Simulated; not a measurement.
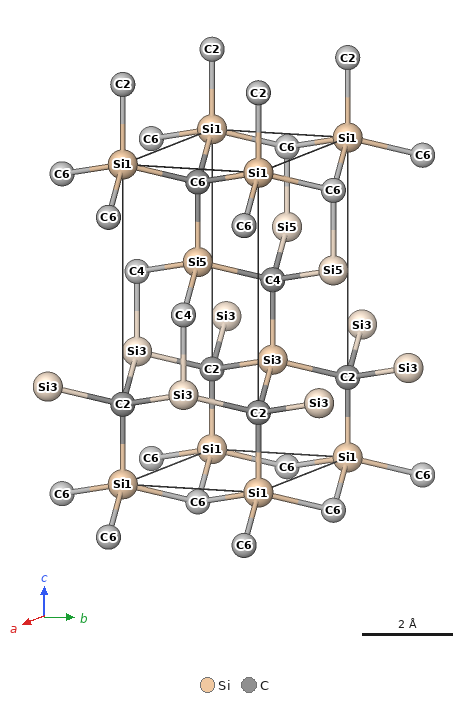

Figure 1. The structure as given in the input (ball-and-stick view of the cell of the calculation, seen at an oblique angle; neighbours outside the cell are drawn fainter; atoms are numbered from 1 in the order of the input). Near neighbours in the crystal (not all of them lie inside the picture): Si has 4 C at 1.89 to 1.90 Å; C has 4 Si at 1.89 to 1.90 Å.

**SiC: geometry relaxation (part 1 of 2)**

- system: SiC (6 atoms in the cell)
- method: DFT, PBE, plane waves, PAW, no spin polarisation

The structure was built on a prototype by a generator; it need not be a known phase. Figures and captions count atoms from 1; the log counts them from 0 in places.

### The input
```yaml
crystal:
  lattice:
    - [3.0919380072, 0.0, 0.0]
    - [-1.5459690036, 2.6776968612, 0.0]
    - [0.0, 0.0, 7.6114352892]
  atoms:
    - { symbol: Si, position: [0.0, 0.0, 0.0] }
    - { symbol: C, position: [0.0, 0.0, 0.25] }
    - { symbol: Si, position: [0.3333333333, 0.6666666667, 0.3333333333] }
    - { symbol: C, position: [0.3333333333, 0.6666666667, 0.5833333333] }
    - { symbol: Si, position: [0.6666666667, 0.3333333333, 0.6666666667] }
    - { symbol: C, position: [0.6666666667, 0.3333333333, 0.9166666667] }
basis:
  ecutwfc: 420
  xc_grid: 1
kpoints:
  mp_grid: { grid: [12, 12, 4] }
hamiltonian:
  xc: pbe
scf:
  occupations: { method: gaussian, width: 0.02 }
output:
  forces: true
  eigenvalues: true
  stress: true
relax:
  adjacent_minimum: "off"
  f_tol: 0.01
  max_steps: 45
  cell: { stress_tol: 0.05 }
```

Hardware: 1 thread of AMD EPYC (Zen 3), 189 GiB of memory available, shared host.

Launch command:
```bash
dft run input.yaml --threads 1 --pin off --max-ram 2560MiB --backend cpu --events-out ev --progress --plain --runs-dir out
```

### Log
```
Engine: dft, x86_64-unknown-linux-gnu
Pseudopotentials: kind: paw
Pseudopotential: Si, paw, valence charge 4, recommended cutoff 420 eV (normal), Si.paw
Pseudopotential: C, paw, valence charge 4, recommended cutoff 420 eV (normal), C.paw
Functional definition: PBE
  parameter kappa = 0.804
  parameter beta = 0.06672455060314922
  exchange = pbe_x(kappa = kappa, mu = beta*pi^2/3)
  correlation = pbe_c(beta = beta)
Crystal: 6 atoms, lattice volume = 63.017 Å³
Basis set: ecut = 420 eV, 1225 PW (Γ)
Bands: 18, of which v1, the nominal top of the filled ones, is band 12 counted from 1 (11 counted from 0)
Symmetry: 18 space group operations
Space group: R3m (ITA 160), of the structure as read, at distance tolerance 4.0e-5 Å
k-points: 69 of 576 (time reversal used)
Non-local potential: Si, projectors of the file, l = 0: 2, l = 1: 2, l = 2: 2
Non-local potential: C, projectors of the file, l = 0: 2, l = 1: 2, l = 2: 1
PAW form: soft (Blöchl's): semilocal exchange-correlation on the pseudo side does not see the compensation charge
PAW one-centre angular grid: Si, 110 points (default); XC on 64 Gauss nodes
PAW one-centre angular grid: C, 110 points (default); XC on 64 Gauss nodes
Initial density: superposition of atomic densities (neutral atoms: chi_scale 0, normalization atom), corrected by the library's trained network
Initial wavefunctions: pseudopotential atomic-orbital guess
Functional: x = pbe(κ = 0.804, μ = 0.2195149727645171), c = pbe(β = 0.06672455060314922)
SCF iter   1: F=—  HF=-2661.478903 eV  |F-HF|=—  |Δ(HF+E_count)|=         —  Δρ=2.38e-3  dr2=3.80e-3  ethr=1.77e-3  ⟨swp⟩=6.4  Hψ=7204  notcnv=0  defer=2
preconditioner: auto → none  [insulator: Δε(μ)=1.338 eV  Ē_g=11.853 eV  σ=0.020 eV  W_gap=1.00  n_scr=4 (ndim 8)  ℏωp=22.9 eV  f_vac=0.000  D(μ)=0.00/eV (n_scr^D=0)  ε∞_Penn≈4.7]
SCF iter   2: F=—  HF=-2661.478868 eV  |F-HF|=—  |Δ(HF+E_count)|=   3.54e-5  Δρ=5.53e-4  dr2=5.77e-5  ethr=1.58e-5  ⟨swp⟩=2.4  Hψ=2865  notcnv=0  defer=102
SCF iter   3: F=—  HF=-2661.479009 eV  |F-HF|=—  |Δ(HF+E_count)|=   1.41e-4  Δρ=2.58e-4  dr2=1.20e-5  ethr=2.40e-7  ⟨swp⟩=2.8  Hψ=1973  notcnv=0  defer=102
iter 4 did not close the SCF: its close was put off for the readings that it lacked (scf_convergence_deferred on its scf_iter line)
SCF iter   4: F=-2661.479055 eV  HF=-2661.479055 eV  |F-HF|=1.72e-7  |Δ(HF+E_count)|=   4.60e-5  Δρ=1.32e-5  dr2=5.03e-8  ethr=4.99e-8  ⟨swp⟩=2.0  Hψ=1910  notcnv=0  defer=102
iter 5 did not close the SCF: its close was put off for the readings that it lacked (scf_convergence_deferred on its scf_iter line)
SCF iter   5: F=-2661.479055 eV  HF=-2661.479055 eV  |F-HF|=4.29e-10  |Δ(HF+E_count)|=   1.95e-7  Δρ=1.33e-6  dr2=7.27e-10  ethr=2.10e-10  ⟨swp⟩=2.0  Hψ=1935  notcnv=0  defer=102
SCF iter   6: F=-2661.479055 eV  HF=-2661.479055 eV  |F-HF|=7.73e-12  |Δ(HF+E_count)|=  5.30e-10  Δρ=1.75e-7  dr2=1.14e-11  ethr=3.03e-12  ⟨swp⟩=4.9  Hψ=4603  notcnv=0
SCF 1 converged in 6 iterations: F = -2661.479055 eV  dr2 = 1.14e-11
  greatest PAW one-centre occupation: 0.643 electrons in one spin orbital (limit 2), on the C atom at site 5 (counted from 0), in its partial waves of l = 0
relax step   1: F+E_penalty+E_count = -2661.47905488 eV  Δ(F+E_penalty+E_count) = +0.000e0 eV  max|allowed force component| = 4.288e-2 eV/Å  Δτ_max = 0.0000 Å  P = -0.021 GPa  Ω = 63.017 Å³  (6 SCF iters, dr2 threshold 1.00e-7 eV, accepted)
Crystal: 6 atoms, lattice volume = 63.013 Å³
Initial density: handed on by an earlier stage of this run
Initial wavefunctions: those handed on with the density
iter 1 solved again at ethr=7.87e-7 eV; its pass at ethr=3.10e-3 eV (dr2=1.89e-4 eV) is discarded
SCF iter   1: F=—  HF=-2661.480303 eV  |F-HF|=—  |Δ(HF+E_count)|=         —  Δρ=7.76e-4  dr2=2.78e-4  ethr=7.87e-7  ⟨swp⟩=2.7  Hψ=7787  notcnv=0
preconditioner: auto → none  [insulator: Δε(μ)=1.350 eV  Ē_g=11.864 eV  σ=0.020 eV  W_gap=1.00  n_scr=4 (ndim 8)  ℏωp=22.9 eV  f_vac=0.000  D(μ)=0.00/eV (n_scr^D=0)  ε∞_Penn≈4.7]
SCF iter   2: F=—  HF=-2661.480217 eV  |F-HF|=—  |Δ(HF+E_count)|=   8.54e-5  Δρ=3.24e-4  dr2=3.64e-5  ethr=7.87e-7  ⟨swp⟩=2.0  Hψ=2070  notcnv=0
iter 3 did not close the SCF: its close was put off for the readings that it lacked (scf_convergence_deferred on its scf_iter line)
SCF iter   3: F=-2661.480211 eV  HF=-2661.480211 eV  |F-HF|=2.77e-7  |Δ(HF+E_count)|=   6.28e-6  Δρ=4.53e-5  dr2=3.37e-7  ethr=1.52e-7  ⟨swp⟩=2.6  Hψ=2086  notcnv=0
iter 4 did not close the SCF: its close was put off for the readings that it lacked (scf_convergence_deferred on its scf_iter line)
SCF iter   4: F=-2661.480211 eV  HF=-2661.480211 eV  |F-HF|=1.35e-9  |Δ(HF+E_count)|=   3.03e-7  Δρ=3.16e-6  dr2=5.18e-9  ethr=1.40e-9  ⟨swp⟩=2.4  Hψ=2084  notcnv=0
iter 5 did not close the SCF: its close was put off for the readings that it lacked (scf_convergence_deferred on its scf_iter line)
SCF iter   5: F=-2661.480211 eV  HF=-2661.480211 eV  |F-HF|=9.50e-11  |Δ(HF+E_count)|=  4.27e-11  Δρ=7.50e-7  dr2=2.91e-10  ethr=2.16e-11  ⟨swp⟩=2.0  Hψ=1995  notcnv=0
SCF iter   6: F=-2661.480211 eV  HF=-2661.480211 eV  |F-HF|=2.73e-12  |Δ(HF+E_count)|=  6.37e-12  Δρ=1.43e-7  dr2=8.96e-12  ethr=1.21e-12  ⟨swp⟩=1.0  Hψ=3487  notcnv=0
SCF 2 converged in 6 iterations: F = -2661.480211 eV  dr2 = 8.96e-12
relax step   2: F+E_penalty+E_count = -2661.48021141 eV  Δ(F+E_penalty+E_count) = -1.157e-3 eV  max|allowed force component| = 7.644e-2 eV/Å  Δτ_max = 0.0023 Å  P = -0.014 GPa  Ω = 63.013 Å³  energy of the carried Pulay correction = +7.484e-6 eV  (6 SCF iters, dr2 threshold 6.00e-7 eV, accepted)
Crystal: 6 atoms, lattice volume = 63.011 Å³
iter 1 solved again at ethr=8.85e-8 eV; its pass at ethr=3.10e-3 eV (dr2=2.12e-5 eV) is discarded
SCF iter   1: F=—  HF=-2661.480593 eV  |F-HF|=—  |Δ(HF+E_count)|=         —  Δρ=2.14e-4  dr2=2.31e-5  ethr=8.85e-8  ⟨swp⟩=2.0  Hψ=7199  notcnv=0
preconditioner: auto → none  [insulator: Δε(μ)=1.361 eV  Ē_g=11.864 eV  σ=0.020 eV  W_gap=1.00  n_scr=4 (ndim 8)  ℏωp=22.9 eV  f_vac=0.000  D(μ)=0.00/eV (n_scr^D=0)  ε∞_Penn≈4.7]
SCF iter   2: F=—  HF=-2661.480587 eV  |F-HF|=—  |Δ(HF+E_count)|=   5.96e-6  Δρ=8.62e-5  dr2=2.62e-6  ethr=8.85e-8  ⟨swp⟩=2.0  Hψ=2055  notcnv=0
iter 3 did not close the SCF: its close was put off for the readings that it lacked (scf_convergence_deferred on its scf_iter line)
SCF iter   3: F=-2661.480587 eV  HF=-2661.480587 eV  |F-HF|=3.88e-8  |Δ(HF+E_count)|=   3.00e-8  Δρ=1.75e-5  dr2=5.99e-8  ethr=1.09e-8  ⟨swp⟩=2.0  Hψ=2068  notcnv=0
iter 4 did not close the SCF: its close was put off for the readings that it lacked (scf_convergence_deferred on its scf_iter line)
SCF iter   4: F=-2661.480587 eV  HF=-2661.480587 eV  |F-HF|=3.04e-10  |Δ(HF+E_count)|=   4.11e-8  Δρ=1.53e-6  dr2=6.38e-10  ethr=2.50e-10  ⟨swp⟩=2.0  Hψ=2004  notcnv=0
iter 5 did not close the SCF: its close was put off for the readings that it lacked (scf_convergence_deferred on its scf_iter line)
SCF iter   5: F=-2661.480587 eV  HF=-2661.480587 eV  |F-HF|=1.09e-11  |Δ(HF+E_count)|=  4.11e-10  Δρ=2.20e-7  dr2=2.57e-11  ethr=2.66e-12  ⟨swp⟩=2.1  Hψ=1945  notcnv=0
SCF iter   6: F=-2661.480587 eV  HF=-2661.480587 eV  |F-HF|=9.09e-13  |Δ(HF+E_count)|=  4.55e-13  Δρ=5.62e-8  dr2=1.55e-12  ethr=1.00e-12  ⟨swp⟩=1.0  Hψ=2760  notcnv=0
SCF 3 converged in 6 iterations: F = -2661.480587 eV  dr2 = 1.55e-12
relax step   3: F+E_penalty+E_count = -2661.48058665 eV  Δ(F+E_penalty+E_count) = -3.752e-4 eV  max|allowed force component| = 4.528e-2 eV/Å  Δτ_max = 0.0012 Å  P = -0.008 GPa  Ω = 63.011 Å³  energy of the carried Pulay correction = +1.013e-5 eV  (6 SCF iters, dr2 threshold 3.65e-7 eV, accepted)
Crystal: 6 atoms, lattice volume = 63.008 Å³
iter 1 solved again at ethr=2.05e-7 eV; its pass at ethr=3.10e-3 eV (dr2=4.92e-5 eV) is discarded
SCF iter   1: F=—  HF=-2661.480789 eV  |F-HF|=—  |Δ(HF+E_count)|=         —  Δρ=3.19e-4  dr2=5.70e-5  ethr=2.05e-7  ⟨swp⟩=2.6  Hψ=7149  notcnv=0
preconditioner: auto → none  [insulator: Δε(μ)=1.372 eV  Ē_g=11.864 eV  σ=0.020 eV  W_gap=1.00  n_scr=4 (ndim 8)  ℏωp=22.9 eV  f_vac=0.000  D(μ)=0.00/eV (n_scr^D=0)  ε∞_Penn≈4.7]
SCF iter   2: F=—  HF=-2661.480766 eV  |F-HF|=—  |Δ(HF+E_count)|=   2.28e-5  Δρ=9.82e-5  dr2=3.96e-6  ethr=2.05e-7  ⟨swp⟩=2.5  Hψ=1951  notcnv=0
iter 3 did not close the SCF: its close was put off for the readings that it lacked (scf_convergence_deferred on its scf_iter line)
SCF iter   3: F=-2661.480765 eV  HF=-2661.480765 eV  |F-HF|=1.20e-8  |Δ(HF+E_count)|=   1.15e-6  Δρ=2.02e-5  dr2=1.05e-7  ethr=1.65e-8  ⟨swp⟩=2.7  Hψ=2004  notcnv=0
iter 4 did not close the SCF: its close was put off for the readings that it lacked (scf_convergence_deferred on its scf_iter line)
SCF iter   4: F=-2661.480765 eV  HF=-2661.480765 eV  |F-HF|=1.05e-10  |Δ(HF+E_count)|=   1.60e-8  Δρ=1.07e-6  dr2=4.67e-10  ethr=4.37e-10  ⟨swp⟩=1.3  Hψ=1405  notcnv=0
iter 5 did not close the SCF: its close was put off for the readings that it lacked (scf_convergence_deferred on its scf_iter line)
SCF iter   5: F=-2661.480765 eV  HF=-2661.480765 eV  |F-HF|=2.09e-11  |Δ(HF+E_count)|=  3.46e-11  Δρ=2.56e-7  dr2=3.60e-11  ethr=1.95e-12  ⟨swp⟩=2.0  Hψ=2042  notcnv=0
SCF iter   6: F=-2661.480765 eV  HF=-2661.480765 eV  |F-HF|=4.55e-13  |Δ(HF+E_count)|=  5.91e-12  Δρ=5.99e-8  dr2=6.71e-13  ethr=1.00e-12  ⟨swp⟩=1.0  Hψ=2760  notcnv=0
SCF 4 converged in 6 iterations: F = -2661.480765 eV  dr2 = 6.71e-13
relax step   4: F+E_penalty+E_count = -2661.48076509 eV  Δ(F+E_penalty+E_count) = -1.784e-4 eV  max|allowed force component| = 1.862e-4 eV/Å  Δτ_max = 0.0012 Å  P = +0.001 GPa  Ω = 63.008 Å³  energy of the carried Pulay correction = +1.545e-5 eV  (6 SCF iters, dr2 threshold 1.83e-7 eV, accepted)
Initial wavefunctions: pseudopotential atomic-orbital guess (no wavefunctions were taken with the density)
iter 1 solved again at ethr=7.94e-8 eV; its pass at ethr=3.10e-3 eV (dr2=1.91e-5 eV) is discarded
```
